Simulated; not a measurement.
# The band structure of 1T-ZrS₂ bilayer in an electric field

1T-ZrS₂ bilayer, with a = 3.641 Å in the plane. A PBE calculation by the program (a plane-wave cutoff of 420 eV and 18 × 18 × 1 k-points). The field stands at right angles to the layer. Each panel has its zero at its own valence-band top.

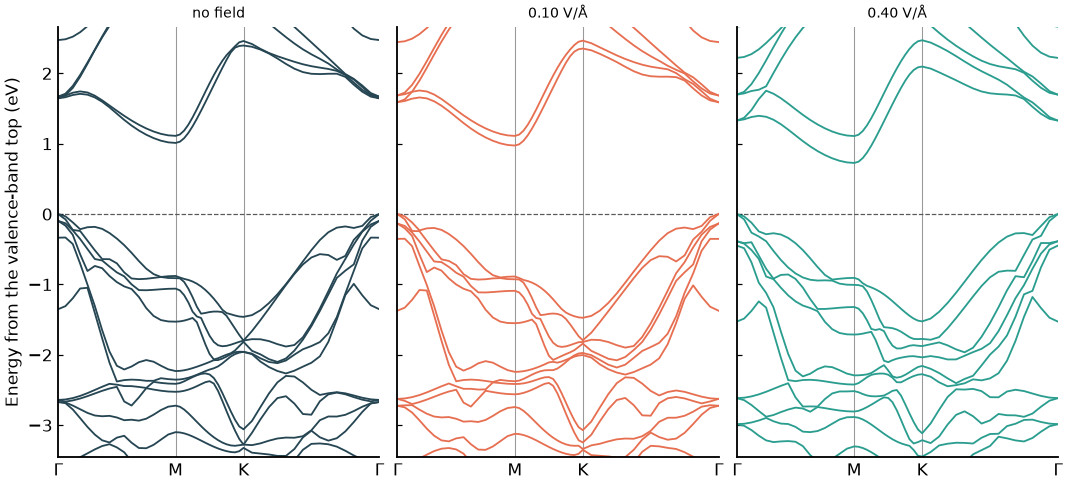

| field | gap on the path (eV) | smallest vertical gap (eV) | valence top | conduction bottom |
| --- | --- | --- | --- | --- |
| no field | 1.01 | 1.64 | Γ | M |
| 0.10 V/Å | 0.97 | 1.59 | Γ | M |
| 0.40 V/Å | 0.73 | 1.33 | Γ | M |

The gap on this path is largest with no field, 1.01 eV, and smallest with 0.40 V/Å, 0.73 eV. Gaps from PBE tend to fall short of measured ones, often by a third or more.

Run times and hardware (PBE-D3(BJ), ZrS2, 6 atoms, k-mesh 18×18×1, cutoff 420 eV), all on 4 threads of Arm Neoverse V1, shared host:

| run | runs | wall time |
| --- | --- | --- |
| SCF, bands and DOS | 1 | 16 s |
| SCF and bands | 2 | 17 to 18 s each |
